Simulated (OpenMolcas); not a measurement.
**Excited-state calculation, with input and output: CHNO (part 1 of 2)**

System: CHNO.
Method: CASPT2/ANO-XS-VDZP, DKH2 (OpenMolcas 26.06).

The geometry comes from this level: PBE0-D4/def2-TZVP.

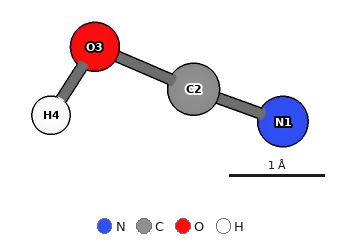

Fig. 1: The input geometry (ball-and-stick view, seen at a tilt; atoms are numbered from 1 in the order of the input). Bond lengths as drawn: C–N 1.15 Å, C–O 1.29 Å and H–O 0.97 Å.

**Input file**
```
* CHNO CASPT2

&GATEWAY
  Coord
  4
  angstrom
  N       -1.343020      -0.163260       0.884430
  C       -0.431900       0.072570       0.218870
  O        0.558270       0.398850      -0.541130
  H        1.216640      -0.308160      -0.562170
  Basis = ANO-XS-VDZP
  Group = NoSym

&SEWARD
  Relativistic = R02E00

&RASSCF
  FileOrb = $CurrDir/step2.RasOrb
  Spin = 1
  Nactel = 2 0 0
  Inactive = 10
  Ras2 = 2
  CIRoot = 2 2 1
  OrbListing = Nothing

&CASPT2
  XMultistate = all
  IPEA = 0
  Sig1 = 0.2
```

Machine: 1 thread of Arm Neoverse V2, 24 GiB of memory available, shared host.

Command:
```bash
export MOLCAS_MEM=1860
pymolcas step8.inp > step8.log
```

**The program's output**
```
--- Start Module: gateway ---

                                              &GATEWAY

                       available to each process: 1.9 GB of memory, 1 thread

++    Symmetry information:
      ---------------------

                    Character Table for C1

                             E
                    a        1  x, y, xy, Rz, z, xz, Ry, yz, Rx, I
--

++    Basis set information:
      ----------------------

      Basis set label: N.ANO-XS...3S2P1D.

      Electronic valence basis set:
      ------------------
      Associated Effective Charge   7.000000 au
      Associated Actual Charge      7.000000 au
      Nuclear Model: Finite nucleus - Gaussian distribution
        Gaussian exponent, Xi/bohr**(-2):  6.28656E+08

      Shell  nPrim  nBasis  Cartesian Spherical Contaminant
         s       8       3        X
         p       4       2        X
         d       1       1                 X

      Basis set label: C.ANO-XS...3S2P1D.

      Electronic valence basis set:
      ------------------
      Associated Effective Charge   6.000000 au
      Associated Actual Charge      6.000000 au
      Nuclear Model: Finite nucleus - Gaussian distribution
        Gaussian exponent, Xi/bohr**(-2):  6.80775E+08

      Shell  nPrim  nBasis  Cartesian Spherical Contaminant
         s       8       3        X
         p       4       2        X
         d       1       1                 X

      Basis set label: O.ANO-XS...3S2P1D.

      Electronic valence basis set:
      ------------------
      Associated Effective Charge   8.000000 au
      Associated Actual Charge      8.000000 au
      Nuclear Model: Finite nucleus - Gaussian distribution
        Gaussian exponent, Xi/bohr**(-2):  5.86314E+08

      Shell  nPrim  nBasis  Cartesian Spherical Contaminant
         s       8       3        X
         p       4       2        X
         d       1       1                 X

      Basis set label: H.ANO-XS...2S1P.

      Electronic valence basis set:
      ------------------
      Associated Effective Charge   1.000000 au
      Associated Actual Charge      1.000000 au
      Nuclear Model: Finite nucleus - Gaussian distribution
        Gaussian exponent, Xi/bohr**(-2):  2.12482E+09

      Shell  nPrim  nBasis  Cartesian Spherical Contaminant
         s       4       2        X
         p       1       1        X
--

++    Molecular structure info:
      -------------------------

                    ************************************************
                    **** Cartesian Coordinates / bohr, angstrom ****
                    ************************************************

     Center  Label                x              y              z                     x              y              z
        1      N1              -2.537940      -0.308517       1.671330             -1.343020      -0.163260       0.884430
        2      C2              -0.816173       0.137137       0.413604             -0.431900       0.072570       0.218870
        3      O3               1.054977       0.753717      -1.022587              0.558270       0.398850      -0.541130
        4      H4               2.299116      -0.582338      -1.062347              1.216640      -0.308160      -0.562170

                    ***************************************
                    *    InterNuclear Distances / bohr    *
                    ***************************************

               1 N1            2 C2            3 O3            4 H4
    1 N1       0.000000
    2 C2       2.178294        0.000000
    3 O3       4.614606        2.438036        0.000000
    4 H4       5.562831        3.521520        1.826063        0.000000

                    *******************************************
                    *    InterNuclear Distances / angstrom    *
                    *******************************************

               1 N1            2 C2            3 O3            4 H4
    1 N1       0.000000
    2 C2       1.152704        0.000000
    3 O3       2.441944        1.290153        0.000000
    4 H4       2.943723        1.863508        0.966311        0.000000

                    **************************************
                    *    Valence Bond Angles / degree    *
                    **************************************
                          Atom centers                 Phi
                      1 N1       2 C2       3 O3       176.86
                      2 C2       3 O3       4 H4       110.53

           ***************************************************************
           *              Valence Dihedral Angles / degree               *
           ***************************************************************
                    Atom centers                       Phi1     Phi2     Theta
           1 N1       2 C2       3 O3       4 H4        176.86   110.53  -179.99
--

            Nuclear Potential Energy             58.44767136 au

--- Stop Module: gateway /rc=_RC_ALL_IS_WELL_ ---

--- Start Module: seward ---

                                              &SEWARD

                       available to each process: 1.9 GB of memory, 1 thread

               SEWARD will generate:
                  Multipole Moment integrals up to order  2
                  Kinetic Energy integrals
                  Nuclear Attraction integrals (finite nuclei - Gaussian type)
                  One-Electron Hamiltonian integrals
                  Velocity integrals
                  Relativistic Douglas-Kroll-Hess integrals:
                    - Parametrization         : EXP
                    - DKH order of Hamiltonian: 2
                    - DKH order of Properties : 0
                         - multipole moment operators
                         - electric potential operators
                         - contact operators
                  Orbital angular momentum around ( -0.6079   0.2045   0.2544 )
                  Velocity quadrupole around ( -0.6079   0.2045   0.2544 )
                  Two-Electron Repulsion integrals

                   Integrals are discarded if absolute value <: 1.00E-14
                   Integral cutoff threshold is set to       <: 1.00E-16

            Nuclear Potential Energy             58.44767136 au

      Basis set specifications :
      Symmetry species         a
      Basis functions           47

--- Stop Module: seward /rc=_RC_ALL_IS_WELL_ ---

--- Start Module: rasscf ---

                                              &RASSCF

                       available to each process: 1.9 GB of memory, 1 thread

      Header of the ONEINT file:
      --------------------------

      OrdInt status: non-squared

      Cartesian coordinates in angstrom:
      -----------------------------------------------------
      No.  Label        X            Y            Z
      -----------------------------------------------------
       1   N1        -1.34302000  -0.16326000   0.88443000
       2   C2        -0.43190000   0.07257000   0.21887000
       3   O3         0.55827000   0.39885000  -0.54113000
       4   H4         1.21664000  -0.30816000  -0.56217000
      -----------------------------------------------------
      Nuclear repulsion energy =   58.44767136

++    Wave function specifications:
      -----------------------------

      Number of closed shell electrons          20
      Number of electrons in active shells       2
      Max number of holes in RAS1 space          0
      Max nr of electrons in RAS3 space          0
      Number of inactive orbitals               10
      Number of active orbitals                  2
      Number of secondary orbitals              35
      Spin quantum number                      0.0
      State symmetry                             1
--

++    Orbital specifications:
      -----------------------

      Symmetry species                           1
                                                 a
      Frozen orbitals                            0
      Inactive orbitals                         10
      Active orbitals                            2
      RAS1 orbitals                              0
      RAS2 orbitals                              2
      RAS3 orbitals                              0
      Secondary orbitals                        35
      Deleted orbitals                           0
      Number of basis functions                 47
--

++    CI expansion specifications:
      ----------------------------

      Number of CSFs                             3
      Number of spin combinations                3
      Number of determinants                     4
      Number of root(s) required                 2
      Root chosen for geometry opt.              2
      CI roots used                              1     2
      weights                                0.500 0.500
      highest root included in the CI            2
      max. size of the explicit Hamiltonian      3
--

++    Optimization specifications:
      ----------------------------

      RASSCF algorithm: Conventional
      Maximum number of macro iterations       200
      Maximum number of SX iterations          100
      Threshold for RASSCF energy            1.000E-08
      Threshold for max MO rotation          1.000E-01
      Threshold for max BLB element          1.000E-04
      Level shift parameter                  5.000E-01
      Make Quasi-Newton update
--

      The MO-coefficients are taken from the file:
      step2.RasOrb
      Title: RASSCF average (pseudo-natural) orbitals

      Total molecular charge    0.00

      ************************************************************************************************************************
      *                                            Wave function control section                                             *
      ************************************************************************************************************************

                                         RASSCF iterations: Energy and convergence statistics
                                         ----------------------------------------------------

          iter iter root      energy       change     param      element    value   shift minimum  type update hh:mm:ss
 Nr of preliminary CI iterations:   1
        1   1    2    0  -167.68071007    0.00E+00   4.35E-06    6  13 1  1.78E-06   0.24   0.00    SX    NO    0:00:00
        2   1    2    0  -167.68071007   -3.83E-11   2.69E-06    8  11 1  1.06E-06   0.24   0.00    SX    NO    0:00:00
        3   1    2    0  -167.68071007   -1.10E-11  -1.71E-06    8  11 1  6.74E-07   0.24   0.00    SX    NO    0:00:00
        4   1    2    0  -167.68071007   -4.52E-12  -1.11E-06    8  11 1  4.37E-07   0.24   0.00    SX    NO    0:00:00
      Convergence after  4 iterations
        5   1    2    0  -167.68071007   -1.42E-12  -1.11E-06    8  11 1  2.75E-07   0.24   0.00    SX    NO    0:00:00

      ************************************************************************************************************************
                                                      Wave function printout:
                       occupation of active orbitals, and spin coupling of open shells (u,d: Spin up or down)
      ************************************************************************************************************************

      Note: transformation to natural orbitals
      has been made, which may change the order of the CSFs.

      printout of CI-coefficients larger than  0.05 for root  1
      energy=    -167.821294
      conf/sym  11     Coeff  Weight
             1  20   0.99983 0.99966

      printout of CI-coefficients larger than  0.05 for root  2
      energy=    -167.540127
      conf/sym  11     Coeff  Weight
             2  ud   1.00000 1.00000

      Natural orbitals and occupation numbers for root  1
      sym 1:   1.999324   0.000676

      Natural orbitals and occupation numbers for root  2
      sym 1:   1.000000   1.000000

      ************************************************************************************************************************
      *                                                    Final results                                                     *
      ************************************************************************************************************************

++    Final optimization conditions:
      ------------------------------

      Average CI energy                            -167.68071007
      RASSCF energy for state  2                   -167.54012664
      Super-CI energy                                -0.00000000
      RASSCF energy change                           -0.00000000
      Max change in MO coefficients              -1.296E-06
      Max non-diagonal density matrix element    -1.105E-06
      Maximum BLB matrix element                  2.746E-07
      (orbital pair   8,  11 in symmetry   1)
      Norm of electronic gradient            8.255E-02
--

      Final state energy(ies):
      ------------------------

::    RASSCF root number  1 Total energy:   -167.82129350
::    RASSCF root number  2 Total energy:   -167.54012664
      Von Neumann Entropy (Root   1) =  0.00439

      Mulliken population analysis for root number:  1
      -----------------------------------------------

++    Molecular charges:
      ------------------

      Mulliken charges per centre
      ---------------------------

                N1      C2      O3      H4
      Total    7.2801  5.7415  8.3488  0.6297

      N-E     -0.2801  0.2585 -0.3488  0.3703

      Total electronic charge=   22.000000

      Total            charge=   -0.000000
--

      Expectation values of various properties for root number:  1
      -----------------------------------------------------------

++    Molecular properties:
      ---------------------

      Charge (e):
                      =   -0.0000
      Dipole Moment (debye):
      Origin of the operator (angstrom)=   -0.3217    0.1082    0.1346
                   X=  3.8102E+00               Y= -8.3622E-01               Z= -1.8281E+00           Total=  4.3080E+00
      Quadrupole Moment (debye*angstrom):
      Origin of the operator (angstrom)=   -0.3217    0.1082    0.1346
                  XX= -1.5603E+01              XY= -3.0186E+00              XZ=  9.7618E-01              YY= -1.6281E+01
                  YZ=  1.6169E+00              ZZ= -1.8050E+01
      In traceless form (debye*angstrom)
                  XX=  1.5624E+00              XY= -4.5280E+00              XZ=  1.4643E+00              YY=  5.4556E-01
                  YZ=  2.4253E+00              ZZ= -2.1080E+00
--

      LoProp population analysis for root number:  1
      -----------------------------------------------

++    LoProp analysis:
      ----------------

++    Static properties:
      ------------------

      LoProp Charges per center
```

Run time: the OpenMolcas run behind this (4 atoms in its input) took 2.5 s of wall time on one thread of Arm Neoverse V2. The machine was shared with other jobs, which can slow a run.
